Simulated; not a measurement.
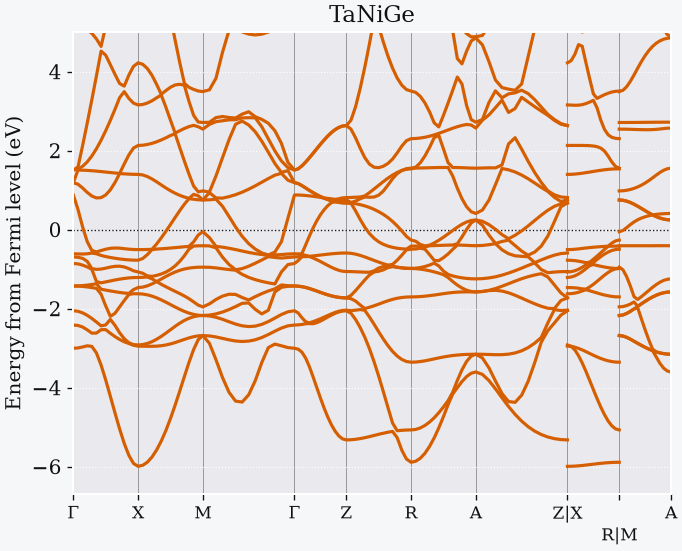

Band structure. Energies are counted from the Fermi level.

Question: What lattice type does the k path imply?

Answer: A primitive tetragonal lattice: the path Γ–X–M–Γ–Z–R–A–Z|X–R|M–A runs through the special points of its Brillouin zone.

This input was run:

```
crystal:
  lattice:
    - [3.5551594246, 0.0, 0.0]
    - [0.0, 3.5551594246, 0.0]
    - [0.0, 0.0, 4.4445181313]
  atoms:
    - { symbol: Ta, position: [0.5, 0.5, 0.5] }
    - { symbol: Ni, position: [0.0, 0.0, 0.0] }
    - { symbol: Ge, position: [0.0, 0.0, 0.5] }
basis:
  ecutwfc: 420
kpoints:
  mp_grid: { grid: [14, 14, 10] }
  band_path:
    path:
      - [[0.0, 0.0, 0.0], [0.0, 0.5, 0.0], [0.5, 0.5, 0.0], [0.0, 0.0, 0.0], [0.0, 0.0, 0.5], [0.0, 0.5, 0.5], [0.5, 0.5, 0.5], [0.0, 0.0, 0.5]]
      - [[0.0, 0.5, 0.0], [0.0, 0.5, 0.5]]
      - [[0.5, 0.5, 0.0], [0.5, 0.5, 0.5]]
    npoints: 14
hamiltonian:
  xc: pbe
scf:
  occupations: { method: gaussian, width: 0.1 }
  n_extra_bands: 7
output:
  forces: true
  stress: true
  eigenvalues: true
  populations: true
  dos: { projected: true, de: 0.02, nscf_kmesh: { grid: [17, 17, 12] } }
  bader: true
  write_density: true
  write_potential: true
  elf: true
  volumetric_format: npy
```

Run as:
```bash
dft run input.yaml --threads 1 --pin off --max-ram 2560MiB --backend cpu --events-out ev --progress --plain --runs-dir out
```

Question: Metal, semiconductor or insulator?

Answer: A metal: 2 bands cross the Fermi level along this path.

Question: Which levels at R lie nearest to the Fermi level?

Answer: At R the nearest levels lie 0.27 eV below and 1.54 eV above the Fermi level.

The run has no spin polarisation, so a magnetic state may lie lower. The structure is an invented one, so it need not be a known or stable phase. Spin-orbit coupling is left out, which matters for Ta.

Timing: the PBE single point behind this (3 atoms in its input) took 82 s of wall time on one thread of Arm Neoverse V1, with a peak memory of 0.62 GiB. The host was shared with other jobs. The program was a development build.
